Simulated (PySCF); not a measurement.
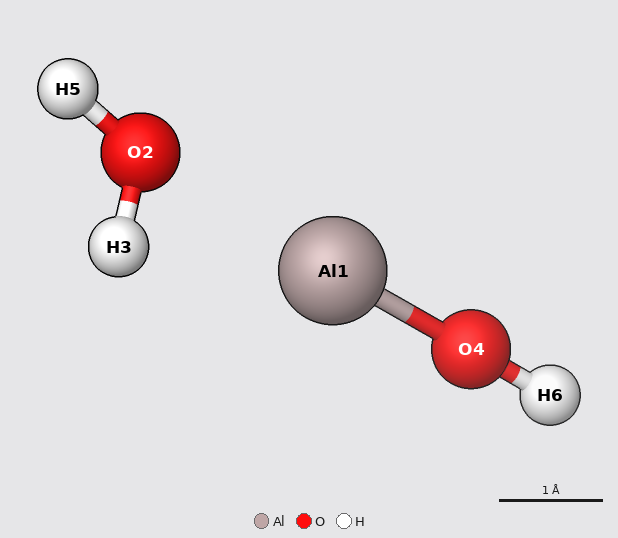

The picture comes from a calculation with PySCF.

The atoms are numbered. Geometry: start.

Give these bond angles: H3–O2–H5, Al1–O4–H6.

```
    angle  degrees
 H3–O2–H5    112.2
Al1–O4–H6    179.4
```

Run time: a run of the PBE0-D4/def2-SVP calculation behind this (6 atoms in its input) took 21 s of wall time on 4 threads of Arm Neoverse V1. The host was shared with other jobs, which can slow a run.
